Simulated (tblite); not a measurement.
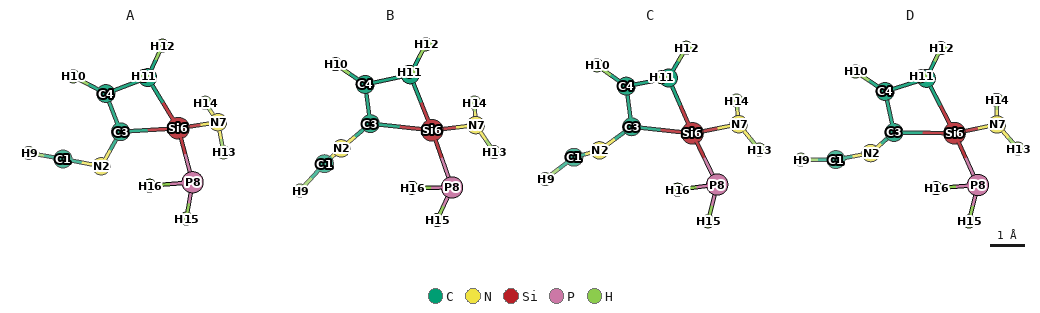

4 geometries from one relaxation of C$_{4}$H$_{8}$N$_{2}$PSi (multiplicity 2), in shuffled order. A ball-and-stick model, seen at a tilt.

Theory: tblite 0.8.0, GFN2-xTB geometry optimisation, gas phase. 

Put them in the order of the run, from the start to the converged end.

A, D, C, B. They are steps 0, 21, 39, 109, at +40.2 kcal/mol, +10.9 kcal/mol, +2.97 kcal/mol relative to the last. Over 109 geometry steps the energy falls by 40.2 kcal/mol. The largest move after the best rigid fit is that of an H atom, 1.18 Å. Largest moves by element: H 1.18 Å, N 0.86 Å, C 0.45 Å, Si 0.23 Å, P 0.21 Å. Among the contacts that change: C–N 1.480 → 1.303 Å, P–Si 2.158 → 2.248 Å, C–Si 1.867 → 1.927 Å, C–C 1.552 → 1.499 Å. Bond angles that change, for instance: N–C–H 179.2° → 123.0°, C–N–C 112.2° → 153.0°, Si–N–H 108.7° → 120.9°. Among other motions, torsion angles change about C–N by about 105°. Cost: 0.76 s on 1 thread of Arm Neoverse V2, with other jobs on the host.
